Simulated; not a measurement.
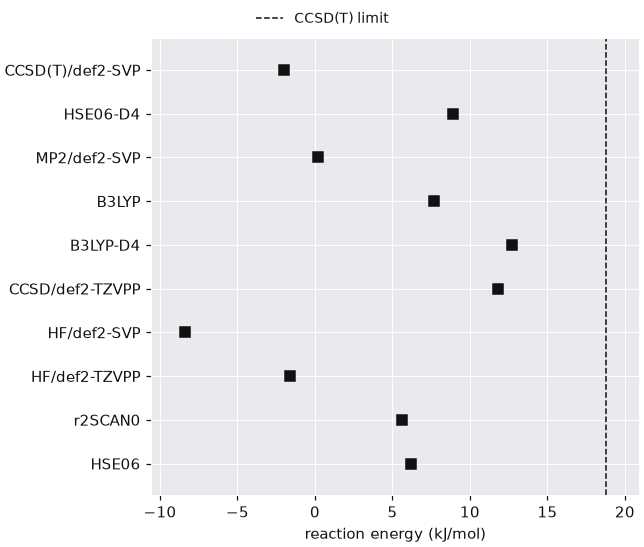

Electronic reaction energy of C₂H₃FOTe (FC1([TeH])CO1) + HCl (Cl) → C₂H₂ClFO (FC1(Cl)CO1) + H₂Te ([TeH2]) (SMILES in brackets) at several levels (functionals in def2-TZVPP unless a basis is named), isolated molecules at PBE0-D4 triple-zeta geometries, minima by their frequencies, no zero-point or thermal terms. The line is frozen-core CCSD(T) at the basis limit (MP2 extrapolated from triple and quadruple zeta, plus CCSD(T) less MP2 in a smaller set). No dispersion term is added to B3LYP, r2SCAN0 and HSE06. The distance of CCSD(T)/def2-SVP, MP2/def2-SVP, CCSD/def2-TZVPP and HF/def2-SVP to the limit includes basis error. Core potentials past Kr. The limit lies 5.2 kJ/mol from CCSD(T)/def2-TZVPP, so the line itself is uncertain by a part of that.

What do zero-point energy and temperature add?

Zero-point change −0.5 kJ/mol; at 298.15 K and 1 bar the CCSD(T) limit plus thermal terms gives an enthalpy of reaction of 16.1 and a free energy of 15.6 kJ/mol (harmonic PBE0-D4 modes, ideal gas).

What range do the values span, the line included?

From −8.4 kJ/mol (HF/def2-SVP) to 18.8 kJ/mol (CCSD(T) limit).

Known limits of this run: outer-core shells are correlated without core-valence functions, which makes the correlated values less sure; spin-orbit coupling is left out, and with Te it can shift these values.
